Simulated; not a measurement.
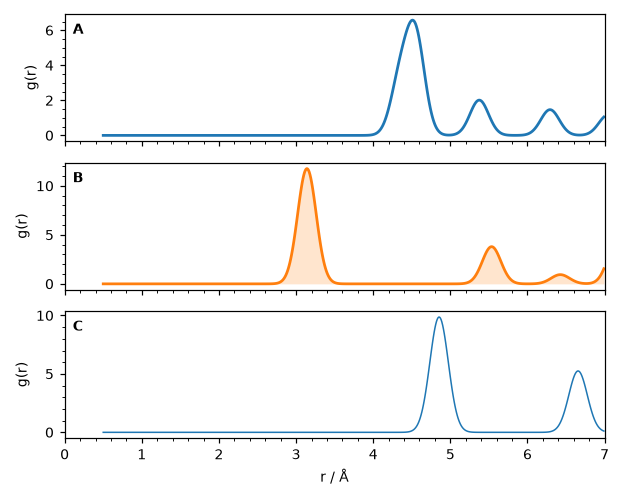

Partial pair correlation functions g(r) computed from the static structure of KCmTe2, each distance broadened by a Gaussian of σ = 0.12 Å. Basis of the simulation: coordinates from a relaxation at fixed volume with the program, DFT PBE, scalar-relativistic, plane waves, PAW; the starting structure was generated, so it need not be a known form of this composition.

```
K Cm Te
1.0
     7.88574    0.00000    0.00000
     0.00000    4.55516    0.00000
    -2.62508    0.00000    8.16780
K Cm Te
2 2 4
Direct
  0.00000 0.50000 0.50000
  0.50000 0.00000 0.50000
  0.00000 0.00000 0.00000
  0.50000 0.50000 0.00000
  0.23774 0.50000 0.21245
  0.76226 0.50000 0.78755
  0.73774 0.00000 0.21245
  0.26226 0.00000 0.78755
```

**Assign each lettered curve to its atom pair.**

panel A is Te–Te (first distance 4.35–4.36 Å); panel B is Cm–Te (first distance 3.15 Å); panel C is K–Cm (first distance 4.86 Å).

**Tabulate the first and second shells, merging distances less than 0.12 Å apart and averaging over sites.**

```csv
pair,first shell (Å),neighbours in it,second shell (Å),neighbours in the second
Te–Te,4.35–4.36,3 Te per Te,4.55–4.56,6
Cm–Te,3.15,6 Te per Cm,5.54,6
K–Cm,4.86,6 Cm per K,6.66,6
```
